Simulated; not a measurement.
**HfTeS monolayer, Janus: modes against biaxial strain in the plane of the sheet**

Wanted: the shifts of the zone-centre modes of HfTeS monolayer, Janus with strain.

Program: an electronic-structure code. Level of theory: DFT PBEsol, scalar-relativistic, plane waves, PAW; PAW set soft_1. Results are calculated unless marked as measured.

### Step 1. The structure

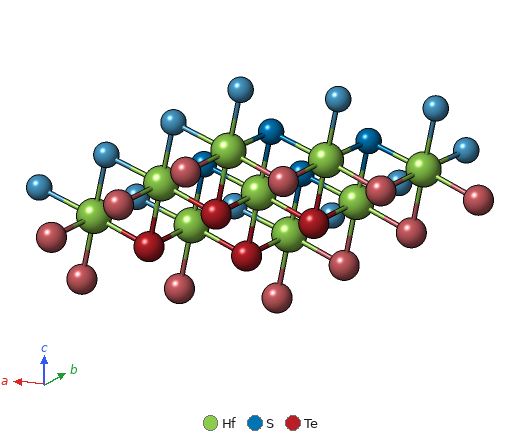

Start, viewed from a free direction; hafnium green, sulfur blue, tellurium red. 2×2×1 cells are drawn. Some periodic images of atoms are drawn too.

The cell holds 3 atoms: 1 Hf, 1 S and 1 Te. Its edges and angles: a = 3.720 Å, b = 3.720 Å, c = 30.000 Å, α = 90.0°, β = 90.0°, γ = 120.0°. Vacuum lies along c. The height across the vacuum is the one that the program set for its solve, not the one typed.

### Step 2. A rough relaxation first

The start is far from rest, so a relaxation with loose tolerances brings it close first. The program lengthens the typed cell of 20.0 Å along the normal to 30.0 Å, as its cut-off of the electrostatics needs, and moves no atom.

The input, input.yaml:

```yaml
crystal:
  lattice:
    - [3.72, 0.0, 0.0]
    - [-1.86, 3.22161, 0.0]
    - [0.0, 0.0, 20.0]
  atoms:
    - { symbol: Hf, position: [0.0, 0.0, 0.5] }
    - { symbol: S, position: [0.333333, 0.666667, 0.575] }
    - { symbol: Te, position: [0.666667, 0.333333, 0.42] }
  periodic: [true, true, false]
kpoints:
  mp_grid: { grid: [6, 6, 1] }
hamiltonian:
  xc: pbesol
  pseudopotentials: { kind: paw, paw: { folder: soft_1 }, xc_functional: pbe }
scf:
  occupations: { method: gaussian, width: 0.1 }
output:
  forces: true
  stress: true
  eigenvalues: true
relax:
  adjacent_minimum: "off"
  f_tol: 0.05
  max_steps: 80
  cell: { stress_2d_tol: 0.02 }
```

Command:

```
$ dft run input.yaml --threads 8 --pin off --max-ram 16384MiB --backend cpu --events-out ev --progress --plain --runs-dir out
```

Numbers of over 12 decimals in the logs are rounded to 6 here.

Log:

```text
[...]
F+E_penalty+E_count = -23388.79051306 eV   max|allowed force component| = 8.570e-3 eV/Å   (the final SCF, on the basis selected at the relaxed cell)
  cell:  # Å, volume = 360.3018 Å³
    - [3.723980, 2.9474798327810823e-19, 0]
    - [-1.861990, 3.225061, 0]
    - [0, 0, 30.0]
  atoms:
    - { symbol: Hf, position: [0, 0, 0.338983] }
    - { symbol: S, position: [0.333333, 0.666667, 0.382494] }
    - { symbol: Te, position: [0.666667, 0.333333, 0.275189] }
[key lines of the parts left out:]
SCF converged after 9 iterations
Free energy (F): -23388.790513 eV
Fermi energy:    -4.726010 eV
P = ½ c Tr σ = 0.0169 N/m
```

Elapsed: 9.6 s, on 8 threads of Arm Neoverse V1, shared host; peak memory 0.84 GiB; 67 s of CPU time.

Relaxation path:

| step | energy less that of the first step (eV) | largest force component (eV/Å) | volume (Å³) |
| --- | --- | --- | --- |
| 1 | 0.0000 | 4.2846 | 359.53 |
| 2 | -0.5875 | 0.6062 | 362.22 |
| 3 | -0.6005 | 0.0274 | 362.91 |
| 4 | -0.6014 | 0.0221 | 360.70 |
| 5 | -0.6015 | 0.0086 | 360.30 |
| 6* | -0.6015 | 0.0086 | 360.30 |

Relaxation steps marked * repeat the geometry before them on a plane-wave basis chosen anew for their cell, so energy and pressure can jump there.

Forces are held to the 6 operations that the run works with; a distortion that breaks them can't arise in this run.

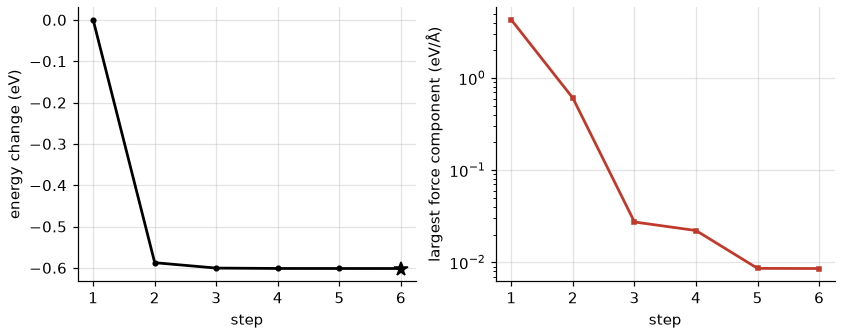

Energy and largest force along the relaxation. Stars mark steps on a basis chosen anew.

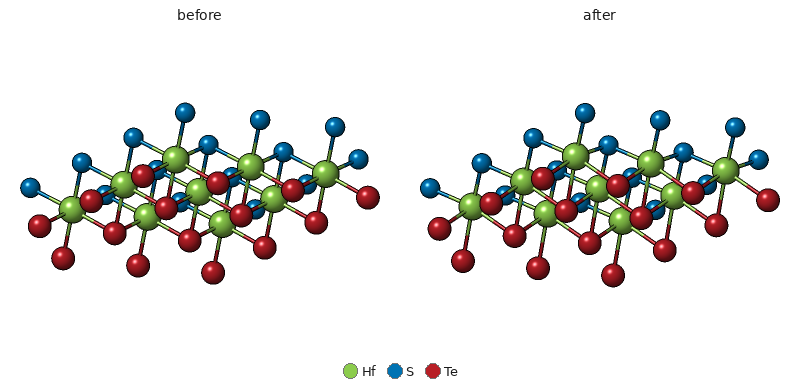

Before and after, at one scale.

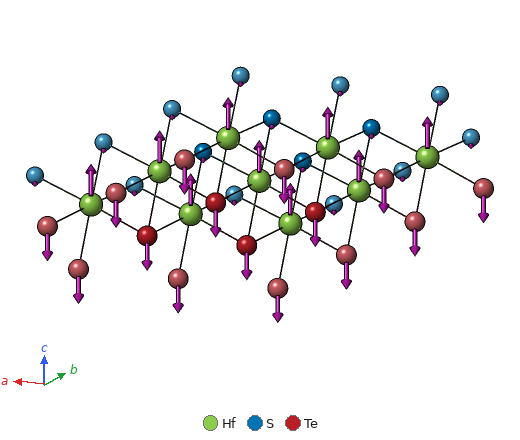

Displacements in the relaxation, exaggerated, measured against the changing cell; the longest in the cell stands for 0.17 Å. 2×2×1 cells are drawn. Some periodic images of atoms are drawn too.

| cell as run | before | after | change |
| --- | --- | --- | --- |
| a (Å) | 3.720 | 3.724 | +0.1 % |
| b (Å) | 3.720 | 3.724 | +0.1 % |

The atoms that moved most (Å, along periodic axes as changes of fractional coordinates times the final cell, across vacuum about the mean position):

| atom | dx | dy | dz | length |
| --- | --- | --- | --- | --- |
| Hf1 | 0.000 | 0.000 | 0.170 | 0.170 |
| Te3 | 0.000 | 0.000 | -0.144 | 0.144 |
| S2 | 0.000 | 0.000 | -0.025 | 0.025 |

Final coordinates:

```xyz
3
Lattice="3.7240 0.0000 0.0000 -1.8620 3.2251 0.0000 0.0000 0.0000 30.0000" Properties=species:S:1:pos:R:3
Hf    0.0000    0.0000   10.1695
S     0.0000    2.1500   11.4748
Te    1.8620    1.0750    8.2557
```

Numbers from this step:

```yaml
gap_on_the_k_mesh: 0 eV
area_per_atom: 4.003 Å²
```

The relaxation ends with a largest force component of 0.0086 eV/Å.

### Step 3. Bringing the structure to rest

Harmonic phonons are second derivatives at a point where the forces vanish, and they are wanted at zero stress, so atoms and cell are relaxed first.

The input, input.yaml:

```yaml
crystal:
  lattice:
    - [3.7239796814, 0.0, 0.0]
    - [-1.8619898407, 3.2250610073, 0.0]
    - [0.0, 0.0, 30.0]
  atoms:
    - { symbol: Hf, position: [0.0, 0.0, 0.3389833639] }
    - { symbol: S, position: [0.3333333333, 0.6666666667, 0.3824940949] }
    - { symbol: Te, position: [0.6666666667, 0.3333333333, 0.2751892078] }
  periodic: [true, true, false]
kpoints:
  mp_grid: { grid: [15, 15, 1] }
hamiltonian:
  xc: pbesol
  pseudopotentials: { kind: paw, paw: { folder: soft_1 }, xc_functional: pbe }
scf:
  occupations: { method: gaussian, width: 0.1 }
output:
  forces: true
  stress: true
  eigenvalues: true
  write_density: true
  write_potential: true
  elf: true
  volumetric_format: npy
relax:
  adjacent_minimum: "off"
  f_tol: 0.005
  max_steps: 80
  cell: { stress_2d_tol: 0.02 }
```

Log:

```text
[...]
Crystal: 3 atoms, lattice volume = 360.302 Å³
Basis set: ecut = 420 eV, 7085 PW (Γ), exchange–correlation on 50×50×432 points (8 copies of the dense FFT grid, shifted against one another)
Bands: 29, of which v1, the nominal top of the filled ones, is band 24 counted from 1 (23 counted from 0)
Symmetry: 6 space group operations
[...]
k-points: 27 of 225 (time reversal used)
[...]
SCF iter   1: F=—  HF=-23389.322741 eV  |F-HF|=—  |Δ(HF+E_count)|=         —  Δρ=1.76e-2  dr2=1.72e0  ethr=3.10e-3  ⟨swp⟩=13.9  Hψ=5507  notcnv=0
[...]
SCF iter  11: F=-23388.807266 eV  HF=-23388.807266 eV  |F-HF|=4.07e-9  |Δ(HF+E_count)|=   2.36e-8  Δρ=2.22e-7  dr2=1.44e-10  ethr=4.67e-12  ⟨swp⟩=10.4  Hψ=6452  notcnv=0
SCF 1 converged in 11 iterations: F = -23388.807266 eV  dr2 = 1.44e-10
[...]
relax step   1: F+E_penalty+E_count = -23388.80726557 eV  Δ(F+E_penalty+E_count) = +0.000e0 eV  max|allowed force component| = 4.191e-2 eV/Å  Δτ_max = 0.0000 Å  P = +0.110 N/m  Ω = 360.302 Å³  fix = [c, alpha, beta]  reactions: c +0.000 N/m  (11 SCF iters, dr2 threshold 1.00e-7 eV, accepted)
Crystal: 3 atoms, lattice volume = 361.568 Å³
[...]
SCF iter   5: F=-23388.807333 eV  HF=-23388.807333 eV  |F-HF|=2.50e-8  |Δ(HF+E_count)|=   1.18e-8  Δρ=3.21e-6  dr2=9.12e-8  ethr=2.29e-10  ⟨swp⟩=18.8  Hψ=9468  notcnv=0
SCF 2 converged in 5 iterations: F = -23388.807333 eV  dr2 = 9.12e-8
relax step   2: F+E_penalty+E_count = -23388.80733317 eV  Δ(F+E_penalty+E_count) = -6.760e-5 eV  max|allowed force component| = 6.212e-2 eV/Å  Δτ_max = 0.0108 Å  P = +0.144 N/m  Ω = 361.568 Å³  energy of the carried Pulay correction = -6.714e-5 eV  fix = [c, alpha, beta]  reactions: c +0.000 N/m  (5 SCF iters, dr2 threshold 1.10e-7 eV, accepted)
Crystal: 3 atoms, lattice volume = 361.823 Å³
Basis set: ecut = 420 eV, 7109 PW (Γ), exchange–correlation on 50×50×432 points (8 copies of the dense FFT grid, shifted against one another)
[...]
SCF iter   4: F=-23388.807533 eV  HF=-23388.807533 eV  |F-HF|=6.39e-8  |Δ(HF+E_count)|=   1.60e-6  Δρ=5.17e-6  dr2=1.75e-7  ethr=5.02e-10  ⟨swp⟩=19.9  Hψ=10034  notcnv=0
SCF 3 converged in 4 iterations: F = -23388.807533 eV  dr2 = 1.75e-7
relax step   3: F+E_penalty+E_count = -23388.80753337 eV  Δ(F+E_penalty+E_count) = -2.002e-4 eV  max|allowed force component| = 2.174e-2 eV/Å  Δτ_max = 0.0041 Å  P = +0.010 N/m  Ω = 361.823 Å³  energy of the carried Pulay correction = -8.063e-5 eV  fix = [c, alpha, beta]  reactions: c +0.000 N/m  (4 SCF iters, dr2 threshold 2.41e-7 eV, accepted)
[...]
relax step   4: F+E_penalty+E_count = -23388.80754747 eV  Δ(F+E_penalty+E_count) = -1.410e-5 eV  max|allowed force component| = 9.011e-4 eV/Å  Δτ_max = 0.0015 Å  P = +0.006 N/m  Ω = 362.015 Å³  energy of the carried Pulay correction = -9.078e-5 eV  fix = [c, alpha, beta]  reactions: c +0.000 N/m  (5 SCF iters, dr2 threshold 2.95e-8 eV, accepted)
[...]
SCF iter   9: F=-23388.807645 eV  HF=-23388.807645 eV  |F-HF|=4.73e-11  |Δ(HF+E_count)|=   4.30e-9  Δρ=1.08e-8  dr2=3.88e-13  ethr=1.00e-12  ⟨swp⟩=7.7  Hψ=4590  notcnv=0
SCF 5 converged in 9 iterations: F = -23388.807645 eV  dr2 = 3.88e-13
relax step   5: F+E_penalty+E_count = -23388.80764451 eV  Δ(F+E_penalty+E_count) = -9.704e-5 eV  max|allowed force component| = 9.554e-4 eV/Å  Δτ_max = 0.0000 Å  P = +0.006 N/m  Ω = 362.015 Å³  fix = [c, alpha, beta]  reactions: c +0.000 N/m  stress off target by 6.32e-3 N/m on what of the cell is left free  SCF on the basis re-selected at this cell (its energy is not comparable with the rows above)  (9 SCF iters)
[...]
WARN: The output density's exchange-correlation potential varies sharply where the density is thin. Do not read a vacuum level from v_tot or v_xc, or from such a field of the output density. On a cell that repeats whose density bears no net charge and no dipole along the vacuum's axis use v_es (v_loc + v_h of the components); under efield.dipole_correction with no amplitude use v_es + v_field, which holds any externa [...]
SCF converged after 9 iterations
Free energy (F): -23388.807645 eV
[...]
Internal energy: -23388.802933 eV  (E = F + TS)
E sigma→0 (E₀):  -23388.805289 eV
Entropy (-TS):   -0.004711 eV (-1.570 meV/atom)
Fermi energy:    -4.720472 eV
[...]
--- Forces (eV/Å), atoms counted from 1 ---
  atom   1  Hf     0.00000000     0.00000000     0.00052431
  atom   2  S      0.00000000    -0.00000000    -0.00095542
  atom   3  Te     0.00000000     0.00000000     0.00043104
  max |Σ_I F_I| component: 7.09e-8 eV/Å
--- 2D stress c σ (N/m, compression-positive) ---
        0.006317      -0.000000      -0.000000
       -0.000000       0.006317      -0.000000
       -0.000000      -0.000000       0.000000
  P = ½ c Tr σ = 0.0063 N/m
--- Band table (eV; the first three rows and the last of 27) ---
  k-point 0: bands = [... 20 lower, -8.4344, -6.9103, -4.4082, -4.4082, -3.9182, -3.9182, -3.2640, -1.3222, ... 1 higher]
  k-point 1: bands = [... 20 lower, -8.4182, -6.8004, -4.9943, -4.7060, -3.8191, -3.6035, -3.0794, -1.1861, ... 1 higher]
  k-point 2: bands = [... 20 lower, -8.3772, -6.6355, -5.9010, -5.1047, -3.9269, -3.1665, -2.8303, -1.2211, ... 1 higher]
  k-point 26: bands = [... 20 lower, -8.9530, -7.7836, -7.6972, -7.2511, -3.1639, -2.9194, -2.6598, -0.6250, ... 1 higher]
--- Relaxed structure (4 steps of the walk, 4 accepted, 1 SCFs on fresh bases) ---
[...]
cell:  # Å, volume = 362.0155 Å³
    - [3.732825, 3.2733621553490255e-19, 0]
    - [-1.866412, 3.232721, 0]
    - [0, 0, 30.0]
  atoms:
    - { symbol: Hf, position: [0, 0, 0.338932] }
    - { symbol: S, position: [0.333333, 0.666667, 0.382305] }
    - { symbol: Te, position: [0.666667, 0.333333, 0.275429] }
```

It took 29 s on 8 threads; peak memory 1 GiB.

The steps of the relaxation:

| step | energy less that of the first step (eV) | largest force component (eV/Å) | volume (Å³) |
| --- | --- | --- | --- |
| 1 | 0.0000 | 0.0419 | 360.30 |
| 2 | -0.0001 | 0.0621 | 361.57 |
| 3 | -0.0003 | 0.0217 | 361.82 |
| 4 | -0.0003 | 0.0009 | 362.02 |
| 5* | -0.0004 | 0.0010 | 362.02 |

Relaxation steps marked * repeat the geometry before them on a plane-wave basis chosen anew for their cell, so energy and pressure can jump there.

Forces are held to the 6 operations that the run works with; a distortion that breaks them can't arise in this run.

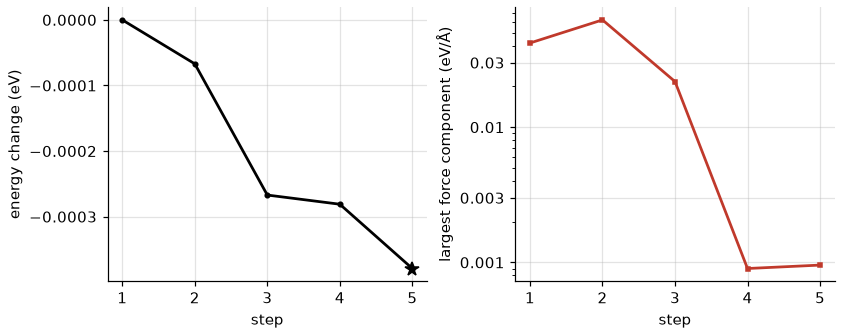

Energy and largest force along the relaxation. Stars mark steps on a basis chosen anew.

| cell as run | before | after | change |
| --- | --- | --- | --- |
| a (Å) | 3.724 | 3.733 | +0.2 % |
| b (Å) | 3.724 | 3.733 | +0.2 % |

The relaxed structure:

```xyz
3
Lattice="3.7328 0.0000 0.0000 -1.8664 3.2327 0.0000 0.0000 0.0000 30.0000" Properties=species:S:1:pos:R:3
Hf    0.0000    0.0000   10.1680
S     0.0000    2.1551   11.4692
Te    1.8664    1.0776    8.2629
```

Numbers from this step:

```yaml
area_per_atom: 4.022 Å²
```

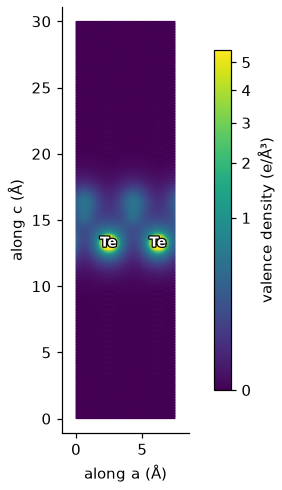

Valence density in the ac plane at fractional y = 0.333, with atoms of Te within 0.2 Å of it. It is the smooth field of the valence electrons, not physical close to the nuclei. The colour scale is stretched toward low values.

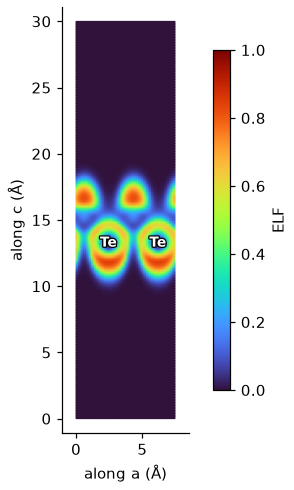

ELF in the ac plane at fractional y = 0.333, with atoms of Te within 0.2 Å of it. It is the smooth field of the valence electrons, not physical close to the nuclei.

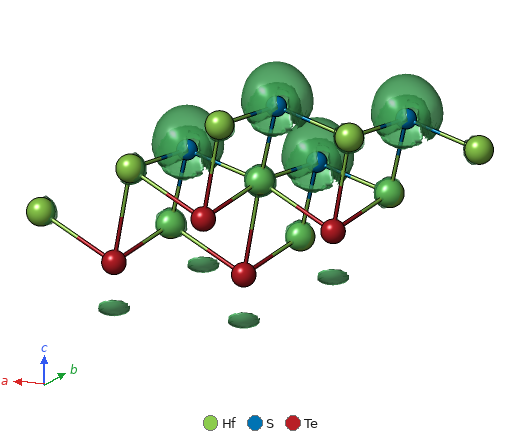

Surface of ELF = 0.83. 2×2×1 cells are drawn.

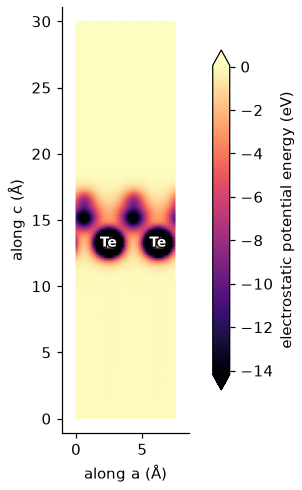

Electrostatic potential energy in the ac plane at fractional y = 0.333, with atoms of Te within 0.2 Å of it. With pseudopotentials it is smooth inside the atoms' cores, unlike the true potential.

### Step 4. Tight relaxation

Phonons need small forces and stress, so the relaxation is finished with tight tolerances on 15×15×1 k points.

input.yaml, the sections that differ from step 3:

```yaml
crystal:
  lattice:
    - [3.732824829, 0.0, 0.0]
    - [-1.8664124145, 3.2327211298, 0.0]
    - [0.0, 0.0, 30.0]
  atoms:
    - { symbol: Hf, position: [0.0, 0.0, 0.3389322641] }
    - { symbol: S, position: [0.3333333333, 0.6666666667, 0.3823051481] }
    - { symbol: Te, position: [0.6666666667, 0.3333333333, 0.2754292544] }
  periodic: [true, true, false]
scf:
  occupations: { method: methfessel_paxton, width: 0.2 }
relax:
  adjacent_minimum: "off"
  f_tol: 0.001
  max_steps: 60
  cell: { stress_2d_tol: 0.002 }
# kpoints, hamiltonian, output: as in step 3
```

Log:

```text
[...]
Crystal: 3 atoms, lattice volume = 362.015 Å³
Basis set: ecut = 420 eV, 7109 PW (Γ), exchange–correlation on 50×50×432 points (8 copies of the dense FFT grid, shifted against one another)
Bands: 29, of which v1, the nominal top of the filled ones, is band 24 counted from 1 (23 counted from 0)
Symmetry: 6 space group operations
[...]
k-points: 27 of 225 (time reversal used)
[...]
--- Relaxed structure (4 steps of the walk, 4 accepted, 1 SCFs on fresh bases) ---
[...]
cell:  # Å, volume = 362.3206 Å³
    - [3.734398, 0, 0]
    - [-1.867199, 3.234083, 0]
    - [0, 0, 30.0]
  atoms:
    - { symbol: Hf, position: [0, 0, 0.338923] }
    - { symbol: S, position: [0.333333, 0.666667, 0.382268] }
    - { symbol: Te, position: [0.666667, 0.333333, 0.275475] }
[key lines of the parts left out:]
SCF converged after 10 iterations
Free energy (F): -23388.806086 eV
Fermi energy:    -4.714886 eV
P = ½ c Tr σ = 0.0014 N/m
```

Wall time 27 s (8 threads); peak memory 1 GiB; 3.4 min of CPU time.

Little changed from the start: no atom moved by 0.005 Å and no cell edge by 0.1 %.

This step gave:

* area per atom: 4.026 Å²

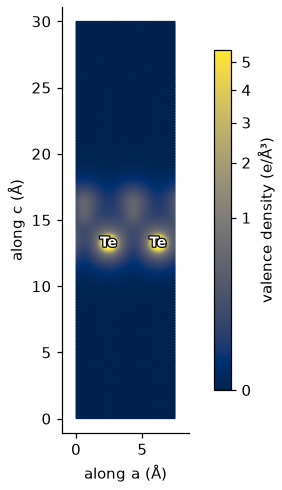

Valence density in the ac plane at fractional y = 0.333, with atoms of Te within 0.2 Å of it. It is the smooth field of the valence electrons, not physical close to the nuclei. The colour scale is stretched toward low values.

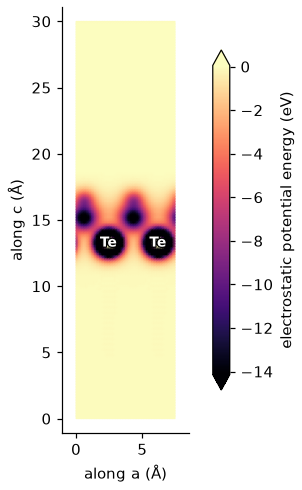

Electrostatic potential energy in the ac plane at fractional y = 0.333, with atoms of Te within 0.2 Å of it. With pseudopotentials it is smooth inside the atoms' cores, unlike the true potential.

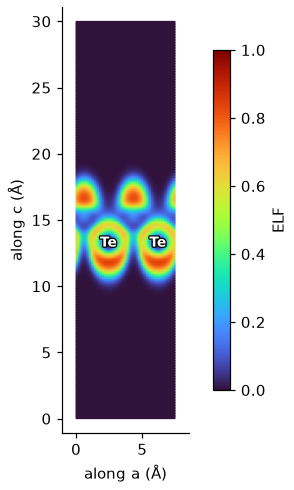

ELF in the ac plane at fractional y = 0.333, with atoms of Te within 0.2 Å of it. It is the smooth field of the valence electrons, not physical close to the nuclei.

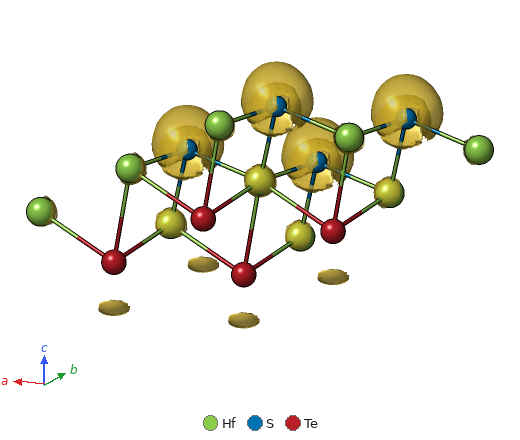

Surface of ELF = 0.83. 2×2×1 cells are drawn.

The largest force component left is 0.42 meV/Å, within the tolerances set.

[end of part 1 of 2]

[Logs are printed without paths, hosts, clocks, repeated set-up lines and the standing remarks that a program may print on its own settings, such as how far it seeks lower states.]

[Hosts, paths, dates, database ids (printed as entryN), source tags and the programs' standing remarks are cut or masked in the printed files.]
